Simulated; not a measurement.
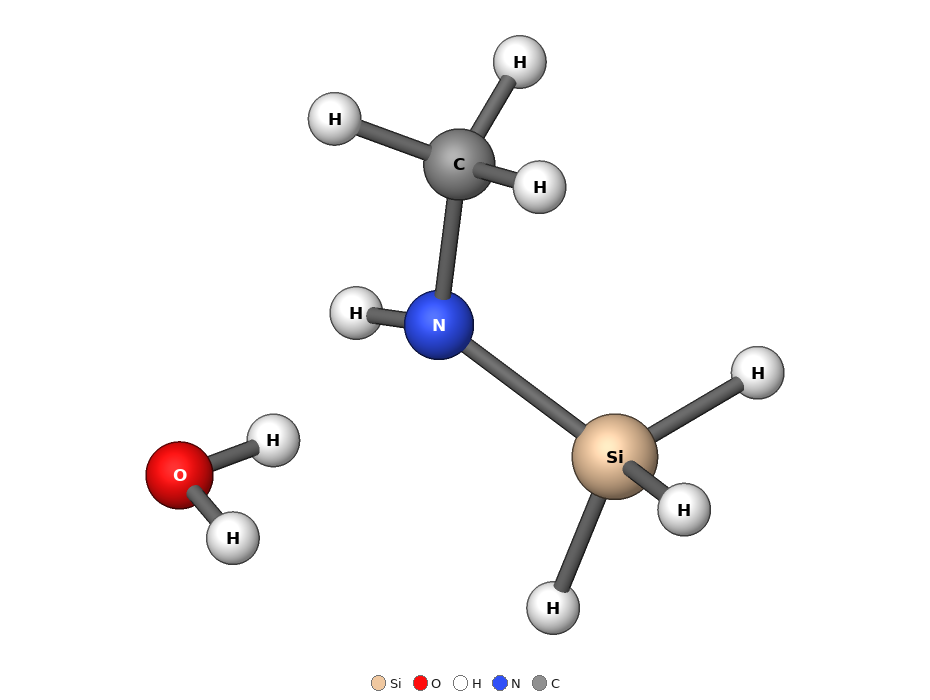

Harmonic vibrations computed with RKS PBE0-D4/def2-TZVP at a stationary point of the same level.

Question: Minimum or transition state?

Answer: A minimum: no imaginary frequency, and the lowest mode lies at 36 cm⁻¹.

Question: List the wavenumbers.

Answer: 33 modes: 36, 60, 75, 133, 150, 187, 236, 363, 601, 641, 686, 704, 797, 922, 955, 977, 1100, 1130, 1151, 1400, 1460, 1489, 1512, 1649, 2187, 2225, 2244, 3019, 3091, 3122, 3588, 3609, 3919 cm⁻¹.

The PBE0-D4/def2-TZVP vibrational analysis behind this (13 atoms in its input) took 2.5 min (wall time) on 4 threads (processor not recorded). The program was a development build.
